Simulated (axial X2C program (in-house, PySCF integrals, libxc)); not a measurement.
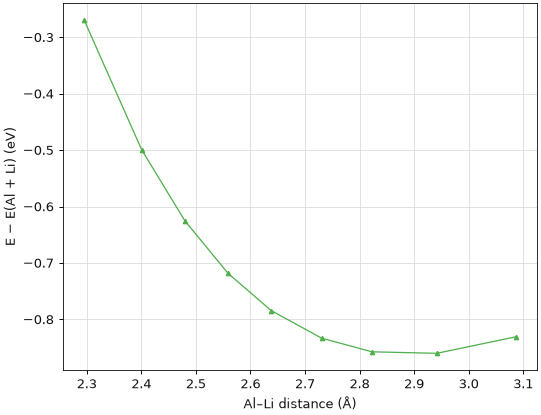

**Figure 1.** Energy at 9 bond lengths, for one set of occupations held fixed; the line joins the points. A polynomial of degree 4 through 6 points gives rₑ = 2.892 Å, ωₑ = 308.6 cm⁻¹, ωₑxₑ = 1.8 cm⁻¹ and Bₑ = 0.3620 cm⁻¹. The minimum lies 0.86 eV below Al + Li, each computed as one determinant at the same level.

AlLi: relativistic diatomic calculation

AlLi, single determinant with M_S = 0 and |Λ| = 0 (not the lowest found). Computed at this level: PBE0, spin-free X2C-1e, Al dyall-v3z, Li dyall-cv3z (cores contracted) (axial X2C program (in-house, PySCF integrals, libxc)).

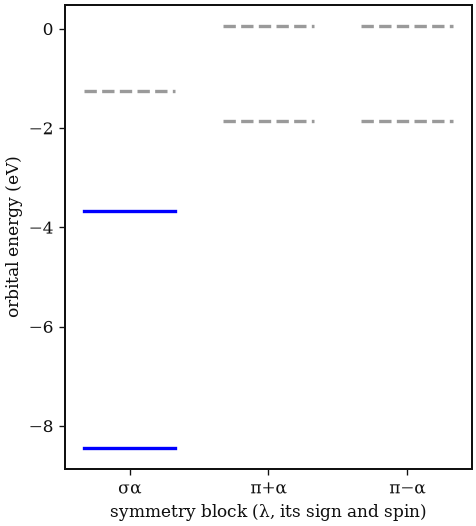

**Figure 2.** Orbital energies near the frontier at 2.64 Å, filled (solid) and empty (dashed); a label such as π−α means λ = −1 and α spin, and the β levels equal the α ones. The highest filled orbital (σα; 64 % Al p, 27 % Li s) lies at −3.68 eV, the lowest empty one (π+α; 69 % Al p, 27 % Li p) at −1.86 eV.

These pictures come from the run below.

**The input**
```
{"zs": [13, 3], "q": 0, "bas": ["dyall-v3z", "dyall-cv3z"], "levels": ["PBE0", "HF", "B97-3"], "cc": true, "r0": 2.59, "thr": -2.0, "nmax": 90, "npts": 10, "nst": 2, "ntry": 6}
```

The line is the task of a batch: nuclear charges, charge, bases, the levels to run, a first guess of the distance and further settings. This report covers PBE0 without spin-orbit coupling. The log is that of the reference distance 2.638 Å.

Launched within a batch (the task file carries these settings):
```bash
python <driver script> task.json out
```

**Output**
```
spin-free X2C-1e  PBE0
basis functions 90  fitting functions 494  grid points 4364
iter        total energy     max residual
   1       -250.024567655     6.43e-01
   2       -250.192950694     8.32e-03
   3       -250.193342405     3.98e-03
   4       -250.193585186     9.05e-04
   5       -250.193600217     1.05e-04
   6       -250.193600416     1.76e-05
   7       -250.193600425     8.11e-06
   8       -250.193600426     8.44e-07
converged
one-electron -363.06369941  Coulomb 125.40780468  exact exchange -4.97750961  xc functional -15.38351346  nuclear repulsion 7.82331737
```

**The points of the curve**

| R (Å) | E (hartree) | dipole (D; origin at the first atom, positive when the second is positive) | highest filled (eV) | lowest empty (eV) |
| --- | --- | --- | --- | --- |
| 2.295 | −250.174671 | 3.38 | −3.65 | −2.07 |
| 2.401 | −250.183126 | 3.34 | −3.66 | −1.99 |
| 2.480 | −250.187749 | 3.29 | −3.67 | −1.94 |
| 2.559 | −250.191176 | 3.23 | −3.68 | −1.90 |
| 2.638 | −250.193600 | 3.16 | −3.68 | −1.86 |
| 2.730 | −250.195397 | 3.06 | −3.68 | −1.83 |
| 2.823 | −250.196288 | 2.95 | −3.68 | −1.80 |
| 2.941 | −250.196387 | 2.81 | −3.67 | −1.78 |
| 3.087 | −250.195311 | 2.62 | −3.65 | −1.76 |

**Summary**

| quantity | value |
| --- | --- |
| outcome | converged |
| bond length rₑ | 2.892 Å |
| ωₑ | 308.6 cm⁻¹ |
| energy at the minimum | −250.19647 hartree |
| depth below the fragments | 0.86 eV |
| hardware | 1 thread of Arm Neoverse V1, 24 GiB of memory available, shared host |
| wall time | 0.81 s |

**Remarks**

Caveats: 9 of the 10 points asked for were kept.
